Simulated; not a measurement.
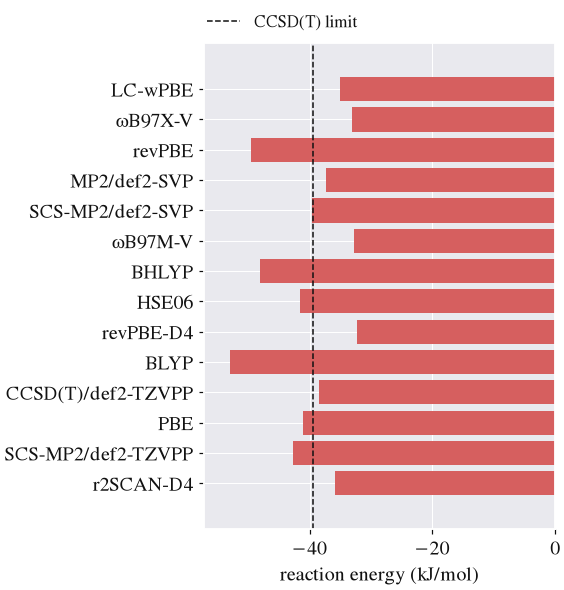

Electronic reaction energy of CH₁₀AlBSi₂ (CB[SiH2][SiH2][AlH2]) + GaH₃ ([GaH3]) → GaAlSi₂H₈ ([AlH2][SiH2][SiH2][GaH2]) + CH₅B (BC) (SMILES in brackets) at several levels (functionals in def2-TZVPP unless a basis is named), isolated molecules at PBE0-D4 triple-zeta geometries, minima by their frequencies, no zero-point or thermal terms. The line is frozen-core CCSD(T) at the basis limit (MP2 extrapolated from triple and quadruple zeta, plus CCSD(T) less MP2 in a smaller set). No dispersion term is added to LC-wPBE, revPBE, BHLYP, HSE06, BLYP and PBE. The distance of MP2/def2-SVP, SCS-MP2/def2-SVP, CCSD(T)/def2-TZVPP and SCS-MP2/def2-TZVPP to the limit includes basis error.

Question: Which level comes closest to the line (CCSD(T) limit), and which misses most?

Answer: Closest SCS-MP2/def2-SVP (−39.5 kJ/mol), against −39.4 kJ/mol; farthest BLYP (−53.0 kJ/mol).

Question: Give the values.

Answer:
```csv
level,kJ/mol,less CCSD(T) limit
LC-wPBE,−35.0,4.4
ωB97X-V,−33.1,6.3
revPBE,−49.5,−10.1
MP2/def2-SVP,−37.4,2.0
SCS-MP2/def2-SVP,−39.5,−0.1
ωB97M-V,−32.8,6.6
BHLYP,−48.0,−8.6
HSE06,−41.5,−2.1
revPBE-D4,−32.3,7.1
BLYP,−53.0,−13.6
CCSD(T)/def2-TZVPP,−38.5,0.9
PBE,−41.1,−1.7
SCS-MP2/def2-TZVPP,−42.6,−3.2
r2SCAN-D4,−35.9,3.5
CCSD(T) limit,−39.4,0.0
```

Known limits of this run: no scalar relativity up to krypton; outer-core shells are correlated without core-valence functions, which makes the correlated values less sure; one conformer of each flexible molecule.
